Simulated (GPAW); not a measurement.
# Core-hole calculation of the C K edge in zinc-blende (SiC)₁₋ₓ(GeC)ₓ at x = 0, part 2 of 2

Aim: the C K edge in zinc-blende (SiC)₁₋ₓ(GeC)ₓ at x = 0, one member of a composition series.

GPAW 26.7.0; X-ray absorption from dipole matrix elements to empty bands, plane-wave PAW LDA.

So far. Step 2 (Ground state of the crystal): The mesh shows a gap of 1.31 eV. The excited electron is kept all the same, so that all members of the series, with or without a gap, are treated alike.

## (4) Spectrum with XCH, C atom 2

The holes are 6.2 Å apart. In GPAW the data set carries the hole's charge, so charge=0 means a charged cell and charge=-1 a neutral one. The excited electron is kept in the cell, where it fills the lowest empty states and screens the hole. After the field has converged, empty bands are computed with the density fixed and the dipole matrix elements are summed.

The absorber has 4 Si at 1.89 Å (tetrahedral).

xas.py

```python
import numpy as np
from ase import Atoms
from ase.parallel import parprint, paropen
from gpaw import GPAW, PW, FermiDirac, Mixer, MixerDif, setup_paths
from gpaw.test import gen
setup_paths.insert(0, '.')
gen('C', name='fch1s', xcname='LDA', corehole=(1, 0, 1), write_xml=True)
from gpaw.mpi import world
world.barrier()

atoms = Atoms('SiCSiCSiCSiCSiCSiCSiCSiC',
    cell=[[0, 4.36, 4.36],
     [4.36, 0, 4.36],
     [4.36, 4.36, 0]],
    scaled_positions=[[0, 0, 0],
     [0.125, 0.125, 0.125],
     [0, 0, 0.5],
     [0.125, 0.125, 0.625],
     [0, 0.5, 0],
     [0.125, 0.625, 0.125],
     [0, 0.5, 0.5],
     [0.125, 0.625, 0.625],
     [0.5, 0, 0],
     [0.625, 0.125, 0.125],
     [0.5, 0, 0.5],
     [0.625, 0.125, 0.625],
     [0.5, 0.5, 0],
     [0.625, 0.625, 0.125],
     [0.5, 0.5, 0.5],
     [0.625, 0.625, 0.625]],
    pbc=True)
atoms.calc = calc = GPAW(legacy_gpaw=True, mode=PW(500, force_complex_dtype=True), xc='LDA', setups={1: 'fch1s'},
    kpts={'size': (3, 3, 3), 'gamma': True}, occupations=FermiDirac(0.04),
    charge=-1, mixer=Mixer(0.1, 5, 50), maxiter=150,
    convergence={'density': 0.0001, 'eigenstates': 1e-6}, txt='scf.txt')
energy = atoms.get_potential_energy() + calc.get_reference_energy()
ef = calc.get_fermi_level()
out = dict(energy=energy, fermi=ef, forces=atoms.get_forces().tolist())
parprint(f'all-electron energy {energy:.4f} eV, Fermi level {ef:.4f} eV')
ev = np.array([[calc.get_eigenvalues(k, s) for k in range(len(calc.get_ibz_k_points()))] for s in range(calc.get_number_of_spins())])
out['homo'], out['lumo'], out['counts'] = ev[ev < ef].max(), ev[ev > ef].min(), sorted(set((ev < ef).sum((0, 2)).tolist()))
out['filled'] = (ev[:, 0] < ef).sum(1).tolist()

from ase.units import Ha
from gpaw.xas import dipole_matrix_elements
nb = int(calc.get_number_of_electrons() / 2) + 87
top, nb = nb, nb + 8 + nb // 12
nscf = calc.fixed_density(kpts={'size': (5, 5, 5), 'gamma': True}, nbands=nb,
    convergence={'bands': top, 'eigenstates': 5e-3}, maxiter=60, txt='nscf.txt')
cell = atoms.cell.array
ops = [cell.T @ U.T @ np.linalg.inv(cell.T) for U in nscf.wfs.kd.symmetry.op_scc]
filled = [32]  # bands filled in the ground state, by spin
E = np.arange(-6, 30, 0.1)
fwhm = np.interp(E, [4, 25], [0.9, 3.5])
Y, X, zero, highest = 0, 0, 1e9, 1e9
for spin in range(nscf.get_number_of_spins()):
    wfs = nscf.wfs
    mine = wfs.bd.get_slice()  # this rank's bands
    A = dipole_matrix_elements(wfs.setups[1])
    eps = np.zeros((wfs.kd.nibzkpts, nb))
    d = np.zeros((3, A.shape[1], wfs.kd.nibzkpts, nb), complex)
    for kpt in wfs.kpt_u:
        if kpt.s == spin and 1 in kpt.P_ani:
            eps[kpt.k, mine] = kpt.eps_n * Ha
            d[:, :, kpt.k, mine] = (kpt.weight * wfs.nspins / 2) ** 0.5 * np.inner(A, kpt.P_ani[1])
    world.sum(eps)
    world.sum(d)
    T = np.einsum('amkn,bmkn->abkn', d, d.conj()).real
    T = sum(np.einsum('ai,ijkn,bj->abkn', R, T, R) for R in ops) / len(ops)
    empty = np.ones_like(eps, bool) & (np.arange(nb) >= filled[spin])
    zero, highest = min(zero, eps[empty].min()), min(highest, eps[:, top - 1].min())
    lines = [(eps, T, empty)] if spin == 0 else lines + [(eps, T, empty)]
for eps, T, empty in lines:
    f = np.einsum('aakn->akn', T).reshape(3, -1)
    x = eps.ravel() - zero
    w = np.interp(x, E, fwhm) / 2.35482
    g = np.exp(-0.5 * ((E[:, None] - x) / w) ** 2) / (w * (2 * np.pi) ** 0.5)
    Y = Y + (f * empty.ravel()) @ g.T
    X = X + (f * ~empty.ravel()) @ g.T
out.update(E=E.round(2).tolist(), xas=Y.tolist(), xes=X.tolist(), zero=zero, valid=highest - zero, nk=len(eps), nb=nb)
for i in range(0, len(E), 10):
    parprint(f'{E[i]:7.2f}', *(f'{v:10.3e}' for v in Y[:, i]))
import json
with paropen('out.json', 'w') as f:
    json.dump(out, f)
```

Launch:

```sh
OMP_NUM_THREADS=1 mpirun -n 4 gpaw python xas.py
```

Numbers of over 12 decimals in the logs are rounded to 6 here.

The log of the run:

```text
Input parameters:
  charge: -1
  convergence: {density: 0.0001,
                eigenstates: 1e-06}
  kpts: {gamma: True,
         size: (3, 3, 3)}
  maxiter: 150
  mixer: {backend: pulay,
          beta: 0.1,
          method: separate,
          nmaxold: 5,
          weight: 50}
  mode: {ecut: 500.0,
         force_complex_dtype: True,
         name: pw}
  occupations: {fixmagmom: False,
                name: fermi-dirac,
                width: 0.04}
  setups: {1: fch1s}

Initialize ...

[... PAW data sets ...]

Reference energy: -70718.634767  # eV

Spin-paired calculation

[... convergence settings ...]
Symmetries present (total): 6
  [... symmetry matrices ...]

27 k-points: 3 x 3 x 3 Monkhorst-Pack grid
6 k-points in the irreducible part of the Brillouin zone
       k-points in crystal coordinates                weights
   0:     0.00000000    0.00000000    0.00000000          1/27
   1:     0.33333333    0.00000000   -0.33333333          6/27
   2:     0.33333333    0.00000000    0.00000000          6/27
   3:     0.33333333    0.33333333   -0.33333333          6/27
   4:     0.33333333    0.33333333    0.00000000          6/27
   5:     0.33333333    0.33333333    0.33333333          2/27

Wave functions: Plane wave expansion
  Cutoff energy: 500.000 eV
  Number of coefficients (min, max): 4168, 4279
  Pulay-stress correction: 0.000000 eV/Ang^3 (de/decut=0.000000)
  Using FFTW library
  Wavefunction extrapolation:
    Improved wavefunction reuse through dual PAW basis

Occupation numbers: Fermi-Dirac:
  width: 0.0400  # eV

Eigensolver
   Davidson(niter=2)

Densities:
  Coarse grid: 32*32*32 grid
  Fine grid: 64*64*64 grid
  Total Charge: 0.000000

Density mixing:
  Method: separate
  Backend: pulay
  Linear mixing parameter: 0.1
  old densities: 5
  Width of damping distribution: 1.1
  Damping of long wavelength oscillations: 50

[... Hamiltonian set-up ...]
Number of atoms: 16
Number of atomic orbitals: 64
Number of bands in calculation: 43
Number of valence electrons: 65
Bands to converge: occupied

... initialized

Initializing position-dependent things.

Density initialized from atomic densities
Creating initial wave functions:
  43 bands from LCAO basis set

                        C
                 C
                     Si
              Si   C
            C         C
               SC
         Si        Si
            Si   C
          C
              Si
       Si

Atomic positions and initial magnetic moments

Positions:
   0 Si     0.000000    0.000000    0.000000    ( 0.0000,  0.0000,  0.0000)
   1 C      1.090000    1.090000    1.090000    ( 0.0000,  0.0000,  0.0000)
   2 Si     2.180000    2.180000    0.000000    ( 0.0000,  0.0000,  0.0000)
   3 C      3.270000    3.270000    1.090000    ( 0.0000,  0.0000,  0.0000)
   4 Si     2.180000    0.000000    2.180000    ( 0.0000,  0.0000,  0.0000)
   5 C      3.270000    1.090000    3.270000    ( 0.0000,  0.0000,  0.0000)
   6 Si     4.360000    2.180000    2.180000    ( 0.0000,  0.0000,  0.0000)
[...]
13 C      3.270000    3.270000    5.450000    ( 0.0000,  0.0000,  0.0000)
  14 Si     4.360000    4.360000    4.360000    ( 0.0000,  0.0000,  0.0000)
  15 C      5.450000    5.450000    5.450000    ( 0.0000,  0.0000,  0.0000)

Unit cell:
           periodic     x           y           z      points  spacing
  1. axis:    yes    0.000000    4.360000    4.360000    32     0.1573
  2. axis:    yes    4.360000    0.000000    4.360000    32     0.1573
  3. axis:    yes    4.360000    4.360000    0.000000    32     0.1573

  Lengths:   6.165971   6.165971   6.165971
  Angles:   60.000000  60.000000  60.000000

Effective grid spacing dv^(1/3) = 0.1717

iter:   1  -164.750402
iter:   2  -156.838737   -1.34  -0.59
iter:   3  -147.646263   -0.53  -0.68
iter:   4  -147.594910   -1.44  -1.09
iter:   5  -147.504404   -2.09  -1.25
iter:   6  -147.524052   -1.65  -1.48
iter:   7  -147.318448   -2.02  -1.70
iter:   8  -147.311953   -3.45  -2.24
iter:   9  -147.307932c  -4.03  -2.37
iter:  10  -147.308731c  -3.84  -2.77
iter:  11  -147.307457c  -4.26  -2.80
iter:  12  -147.307811c  -4.95  -3.31
iter:  13  -147.307594c  -5.13  -3.23
iter:  14  -147.307587c  -6.86c -4.06c

Converged after 14 iterations.

Dipole moment: (-11.192279, -11.192279, -11.192279) |e|*Ang

Energy contributions relative to reference atoms: (reference = -70718.634767)

Kinetic:       +129.627016
Potential:     -115.122081
External:        +0.000000
XC:            -161.614327
Entropy (-ST):   -0.033240
Local:           -0.181575
SIC:             +0.000000
--------------------------
Free energy:   -147.324207
Extrapolated:  -147.307587

Showing only first 2 kpts
 Kpt  Band  Eigenvalues  Occupancy
  0    30      7.93038    2.00000
  0    31      7.93040    2.00000
  0    32      9.12580    2.00000
  0    33      9.25030    2.00000

  1    30      6.31095    2.00000
  1    31      7.49163    2.00000
  1    32     11.54208    0.00000
[...]
Fermi level: 10.48579

No gap
No difference between direct/indirect transitions

Forces in eV/Ang:
  0 Si   -0.91346   -0.91346   -0.91346
  1 C     0.00000    0.00000    0.00000
  2 Si    0.91346    0.91346   -0.91346
  3 C     0.00000    0.00000    0.20628
  4 Si    0.91346   -0.91346    0.91346
  5 C     0.00000    0.20628    0.00000
  6 Si   -0.02775    0.02774    0.02774
[...]
13 C     0.00000    0.00000   -0.20628
 14 Si   -0.02775   -0.02775   -0.02775
 15 C     0.00000    0.00000    0.00000
Scalar-relativistic atomic LDA calculation for C (Carbon, Z=6)
Core hole in 1s state (1s occupation: 1.0)
300 radial gridpoints.
|------------------------------------------------|
|------------------------------------------------|
[... the atom generator's iteration count ...]

Energy contributions:
-------------------------
Kinetic:      +26.191319
XC:            -3.250568
Potential:    -49.301465
-------------------------
Total:        -26.360713

state      eigenvalue         ekin         rmax
-----------------------------------------------
1s^1.0 :   -12.242791    17.075241        0.169
2s^2.0 :    -1.088966     2.357774        1.067
2p^2.0 :    -0.788324     2.200265        0.916
-----------------------------------------------
(units: Bohr and Hartree)

Generating PAW setup
Kinetic energy of the core from tauc = 17.083225
Cutoffs:
rc(s)=1.200
rc(p)=1.200
rc(d)=1.200
rc(vbar)=1.080
rc(comp)=1.200
rc(nct)=1.200

Kinetic energy of the core states: 17.075241
Charge: 1.0
Core electrons: 1.0
Valence electrons: 4.0
Pseudo-core charge: 0.009839
Shape function alpha=6.944
Pseudo-electron charge 3.948111
state    eigenvalue         norm
--------------------------------
2s(2) :    -1.088966     1.079442
*s    :    -0.088966
2p(2) :    -0.788324     0.889693
*p    :     0.211676
*d    :     0.000000
--------------------------------

Diagonalizing with gridspacing h=0.050

state   all-electron     PAW
-------------------------------
2s:      -1.088966    -1.089850
2p:      -0.788324    -0.789871
*d:                   -0.068511
*f:                   -0.014334
-------------------------------
all-electron energy -70865.9424 eV, Fermi level 10.4858 eV
[...]
27.00  1.396e-04  1.396e-04  1.396e-04
  28.00  1.533e-04  1.533e-04  1.533e-04
  29.00  1.612e-04  1.612e-04  1.612e-04
```

The job ended after 42 s (4 MPI ranks of Intel Xeon at 2.60GHz (Ice Lake), shared host; peak memory 0.34 GiB).

The C K spectrum, C atom 2, excited-electron core hole (neutral cell) (energy from the bottom of the conduction band, which holds the excited electron; intensity scaled to a mean of 1 over the first 20 eV):

```
E (eV)  intensity
  -2.0       0.00
  -0.5       0.00
   1.0       0.11
   2.5       0.91
   4.0       1.12
   5.5       1.75
   7.0       1.89
   8.5       2.20
  10.0       1.15
  11.5       1.29
  13.0       0.39
  14.5       0.30
  16.0       0.39
  17.5       0.65
  19.0       1.10
  20.5       0.91
  22.0       0.73
  23.5       0.68
```

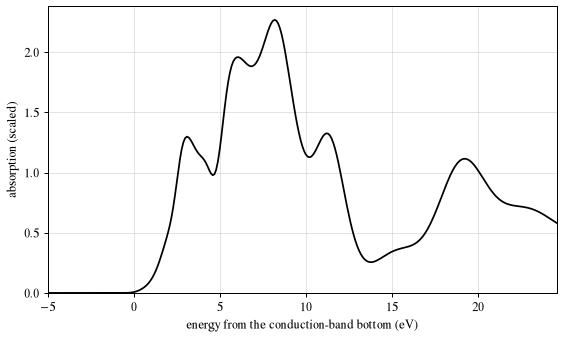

The C K edge, C atom 2, excited-electron core hole (neutral cell): main maxima at 6.1, 8.2 and 11.2 eV.

Main maxima below 24 eV (height): 3.1 eV (1.30), 6.1 eV (1.96), 8.2 eV (2.27), 11.2 eV (1.33) and 19.2 eV (1.11). A K edge sees empty p states on the absorber.

The total-energy difference is 286.77 eV. One term is added: -6.67 eV, since the hole is spin-paired here and a spin-polarised one costs that much less in the free atom (computed apart). The photon energy is then 280.10 eV. The functional leaves an error in such absolute values: in the free atom LDA prices this hole 2.9 eV below PBE (computed apart), and PBE is itself good to a few eV.

## (5) Reference energy of the cell

The absorbing element, whose data set is made anew, changes for the next run, so it gets a reference energy of its own.

scf.py

```python
import numpy as np
from ase import Atoms
from ase.parallel import parprint, paropen
from gpaw import GPAW, PW, FermiDirac, Mixer, MixerDif, setup_paths
from gpaw.test import gen
setup_paths.insert(0, '.')
gen('Si', name='nch1s', xcname='LDA', corehole=(1, 0, 0), write_xml=True)
from gpaw.mpi import world
world.barrier()

atoms = Atoms('SiCSiCSiCSiCSiCSiCSiCSiC',
    cell=[[0, 4.36, 4.36],
     [4.36, 0, 4.36],
     [4.36, 4.36, 0]],
    scaled_positions=[[0, 0, 0],
     [0.125, 0.125, 0.125],
     [0, 0, 0.5],
     [0.125, 0.125, 0.625],
     [0, 0.5, 0],
     [0.125, 0.625, 0.125],
     [0, 0.5, 0.5],
     [0.125, 0.625, 0.625],
     [0.5, 0, 0],
     [0.625, 0.125, 0.125],
     [0.5, 0, 0.5],
     [0.625, 0.125, 0.625],
     [0.5, 0.5, 0],
     [0.625, 0.625, 0.125],
     [0.5, 0.5, 0.5],
     [0.625, 0.625, 0.625]],
    pbc=True)
atoms.calc = calc = GPAW(legacy_gpaw=True, mode=PW(500, force_complex_dtype=True), xc='LDA', setups={0: 'nch1s'},
    kpts={'size': (3, 3, 3), 'gamma': True}, occupations=FermiDirac(0.02),
    charge=0, mixer=Mixer(0.1, 5, 50), maxiter=150,
    convergence={'density': 0.0001, 'eigenstates': 1e-6}, txt='scf.txt')
energy = atoms.get_potential_energy() + calc.get_reference_energy()
ef = calc.get_fermi_level()
out = dict(energy=energy, fermi=ef, forces=atoms.get_forces().tolist())
parprint(f'all-electron energy {energy:.4f} eV, Fermi level {ef:.4f} eV')
ev = np.array([[calc.get_eigenvalues(k, s) for k in range(len(calc.get_ibz_k_points()))] for s in range(calc.get_number_of_spins())])
out['homo'], out['lumo'], out['counts'] = ev[ev < ef].max(), ev[ev > ef].min(), sorted(set((ev < ef).sum((0, 2)).tolist()))
out['filled'] = (ev[:, 0] < ef).sum(1).tolist()
import json
with paropen('out.json', 'w') as f:
    json.dump(out, f)
```

Launch:

```sh
OMP_NUM_THREADS=1 mpirun -n 4 gpaw python scf.py
```

The log of the run:

```text
Input parameters:
  convergence: {density: 0.0001,
                eigenstates: 1e-06}
  kpts: {gamma: True,
         size: (3, 3, 3)}
  maxiter: 150
  mixer: {backend: pulay,
          beta: 0.1,
          method: separate,
          nmaxold: 5,
          weight: 50}
  mode: {ecut: 500.0,
         force_complex_dtype: True,
         name: pw}
  occupations: {fixmagmom: False,
                name: fermi-dirac,
[...]
--------------------------------
3s(2) :    -0.399754     1.114161
*s    :     0.600246
3p(2) :    -0.152955     1.005401
*p    :     0.847045
*d    :     0.000000
--------------------------------

Diagonalizing with gridspacing h=0.050

state   all-electron     PAW
-------------------------------
3s:      -0.399754    -0.399911
3p:      -0.152955    -0.153089
*d:                    0.032715
*f:                    0.069217
-------------------------------
all-electron energy -71152.7173 eV, Fermi level 8.7686 eV
[key lines of the parts left out:]
Converged after 13 iterations.
Dipole moment: (-10.663561, -10.663561, -10.663561) |e|*Ang
Free energy:   -132.591530
Fermi level: 8.76863
```

Wall time 11 s (4 MPI ranks); peak memory 0.27 GiB.

Reference energy: -71152.717 eV with the cores included.

## (6) Spectrum with XCH, Si atom 1

The holes are 6.2 Å apart. The excited electron is kept in the cell, where it fills the lowest empty states and screens the hole. After the field has converged, empty bands are computed with the density fixed and the dipole matrix elements are summed.

The absorber has 4 C at 1.89 Å (tetrahedral).

Edit xas.py of step 4 so:

```diff
@@ -6,3 +6,3 @@
 setup_paths.insert(0, '.')
-gen('C', name='fch1s', xcname='LDA', corehole=(1, 0, 1), write_xml=True)
+gen('Si', name='fch1s', xcname='LDA', corehole=(1, 0, 1), write_xml=True)
 from gpaw.mpi import world
@@ -31,3 +31,3 @@
     pbc=True)
-atoms.calc = calc = GPAW(legacy_gpaw=True, mode=PW(500, force_complex_dtype=True), xc='LDA', setups={1: 'fch1s'},
+atoms.calc = calc = GPAW(legacy_gpaw=True, mode=PW(500, force_complex_dtype=True), xc='LDA', setups={0: 'fch1s'},
     kpts={'size': (3, 3, 3), 'gamma': True}, occupations=FermiDirac(0.04),
@@ -58,3 +58,3 @@
     mine = wfs.bd.get_slice()  # this rank's bands
-    A = dipole_matrix_elements(wfs.setups[1])
+    A = dipole_matrix_elements(wfs.setups[0])
     eps = np.zeros((wfs.kd.nibzkpts, nb))
@@ -62,5 +62,5 @@
     for kpt in wfs.kpt_u:
-        if kpt.s == spin and 1 in kpt.P_ani:
+        if kpt.s == spin and 0 in kpt.P_ani:
             eps[kpt.k, mine] = kpt.eps_n * Ha
-            d[:, :, kpt.k, mine] = (kpt.weight * wfs.nspins / 2) ** 0.5 * np.inner(A, kpt.P_ani[1])
+            d[:, :, kpt.k, mine] = (kpt.weight * wfs.nspins / 2) ** 0.5 * np.inner(A, kpt.P_ani[0])
     world.sum(eps)
```

Launch:

```sh
OMP_NUM_THREADS=1 mpirun -n 4 gpaw python xas.py
```

The log of the run:

```text
Input parameters:
  charge: -1
  convergence: {density: 0.0001,
                eigenstates: 1e-06}
  kpts: {gamma: True,
         size: (3, 3, 3)}
  maxiter: 150
  mixer: {backend: pulay,
          beta: 0.1,
          method: separate,
          nmaxold: 5,
          weight: 50}
  mode: {ecut: 500.0,
         force_complex_dtype: True,
         name: pw}
  occupations: {fixmagmom: False,
[...]
*p    :     0.468798
*d    :     0.000000
--------------------------------

Diagonalizing with gridspacing h=0.050

state   all-electron     PAW
-------------------------------
3s:      -0.832237    -0.832487
3p:      -0.531202    -0.531501
*d:                   -0.147046
*f:                   -0.019078
-------------------------------
all-electron energy -69307.4633 eV, Fermi level 10.3566 eV
[...]
28.00  3.759e-06  3.759e-06  3.759e-06
  29.00  3.573e-06  3.573e-06  3.573e-06
[key lines of the parts left out:]
Converged after 15 iterations.
Dipole moment: (-11.345005, -11.345005, -11.345005) |e|*Ang
Free energy:   -140.941589
Fermi level: 10.35658
```

The job ended after 30 s (4 MPI ranks; peak memory 0.29 GiB).

The Si K spectrum, Si atom 1, excited-electron core hole (neutral cell) (energy from the bottom of the conduction band, which holds the excited electron; intensity scaled to a mean of 1 over the first 20 eV):

```
E (eV)  intensity
  -2.0       0.00
  -0.5       0.01
   1.0       0.33
   2.5       0.95
   4.0       1.68
   5.5       2.81
   7.0       1.11
   8.5       0.83
  10.0       0.75
  11.5       0.80
  13.0       0.40
  14.5       0.43
  16.0       0.47
  17.5       1.23
  19.0       1.84
  20.5       1.01
  22.0       0.51
  23.5       0.43
```

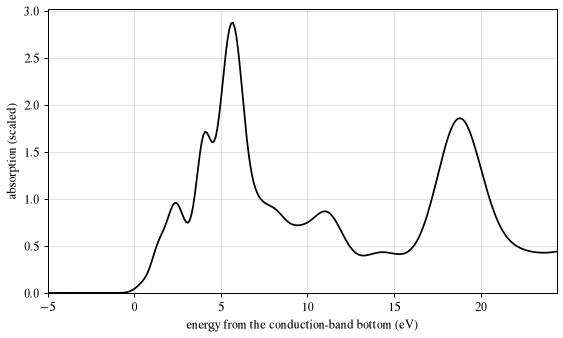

The Si K edge, Si atom 1, excited-electron core hole (neutral cell): main maxima at 4.1, 5.7 and 18.8 eV.

Main maxima below 23 eV (height): 2.4 eV (0.96), 4.1 eV (1.71), 5.7 eV (2.87), 11.0 eV (0.87) and 18.8 eV (1.86). 

The total-energy difference is 1845.25 eV. One term is added: -14.86 eV, since the hole is spin-paired here and a spin-polarised one costs that much less in the free atom (computed apart). The photon energy is then 1830.39 eV. The tabulated edge of the element is 1839 eV. The functional leaves an error in such absolute values: in the free atom LDA prices this hole 7.8 eV below PBE (computed apart), and PBE is itself good to a few eV.

## (7) Results

* absorber and edge: C K, atom 2 of the ground-state input (counted from 1)
* surroundings: 4 Si at 1.89 Å (tetrahedral)
* highest intensity below 16 eV: 8.2 eV above the zero, height 2.27
* photon energy of the zero, with the added terms: 280.1 eV (raw 286.8 eV; LDA puts this hole about 3 eV below PBE, itself good to a few eV)

What this shows: The C K edge of atom 2, with 4 Si at 1.89 Å (tetrahedral), has its highest intensity of the first 16 eV at 8.2 eV above the zero, near 288 eV in photon energy (LDA puts this hole about 3 eV below PBE, itself good to a few eV), 2.3 times the mean level of the first 20 eV (Gaussian full width 0.9 eV up to 4 eV, rising linearly to 3.5 eV at 25 eV). The holes are only 6.2 Å apart, so the shape is probably not converged with cell size; no larger cell was run here. The mesh is coarse (0.25 Å⁻¹ between points), so small maxima may be mesh ripples. Lifetime broadening is put in by hand, and intensities beyond about 20 eV depend on it and on the partial waves; weight that the partial waves miss at high energy is lost.

[Banner, clock and machine lines of the logs are left out without a mark of their own.]

[Logs are printed without paths, hosts, clocks, repeated set-up lines and the standing remarks that a program may print on its own settings, such as how far it seeks lower states.]

[Hosts, paths, dates, database ids (printed as entryN), source tags and the programs' standing remarks are cut or masked in the printed files.]

[Lists of maxima count a maximum above −3 eV only where it reaches 4 % of the highest in the window and stands out from its surroundings by 2 % of it (1.5 % where it reaches 55 %); shoulders and weaker maxima are passed over, and of the rest the first, up to two pre-edge ones and the few strongest are named.]
